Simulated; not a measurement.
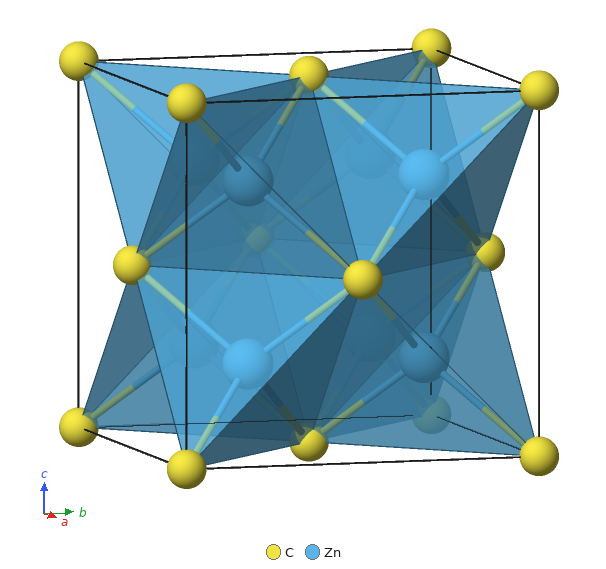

Shown here is a polyhedral view of the crystal, taken slightly off an axis. The conventional unit cell is drawn as a box.

Zn2C, antifluorite, space group Fm-3m (No. 225), a = 5.001 Å, b = 5.001 Å, c = 5.001 Å, α = 90.00°, β = 90.00°, γ = 90.00°. Source of the structure: a structure type filled with these elements by a generator (whether the compound takes this form wasn't checked). The cell was then strained or its atoms displaced on purpose. It was run through an electronic-structure code as a DFT input.

This one geometry was computed with an electronic-structure code (DFT, plane waves, PAW) at three levels of theory: r2SCAN, PBE and HSE06. It was relaxed with r2SCAN and then strained.

Which level gives the highest pressure at this volume, and what does that say about its equilibrium volume?

Answer. Highest: PBE (21.1 GPa), which points to the largest equilibrium volume. Lowest, with the smallest volume: r2SCAN (16.5 GPa). Levels within 0.5 GPa of each other can't be told apart.

How does the band gap change with the level of theory?

Answer. PBE: a gap of 0.25 eV, direct; r2SCAN: a gap of 0.46 eV, direct; HSE06: a gap of 1.20 eV, direct.

Collect the results in a table.

Answer.
| level | cutoff (eV) | k-mesh of the run's cell | gap (eV) | pressure (GPa) |
| --- | --- | --- | --- | --- |
| r2SCAN | 500 | 8×8×8 | 0.46 | 16.5 |
| PBE | 420 | 8×8×8 | 0.25 | 21.1 |
| HSE06 | 420 | 6×6×6 | 1.20 | 18.4 |

Gaps are taken on the k-mesh, the band path or extra points of each run.

Wall time of the runs with 3 atoms in the input: PBE single point, 0.5 s; r2SCAN single point, 1.2 s; HSE06 single point, 28 s. They ran on 2 threads of Intel Xeon 6975P-C (Granite Rapids). Launch command: `dft run input.yaml --threads 2 --pin off --max-ram 2211MiB --backend cpu --events-out ev --progress --plain --runs-dir out`. This isn't a like-for-like benchmark. The hosts were shared, and the program was a development build.
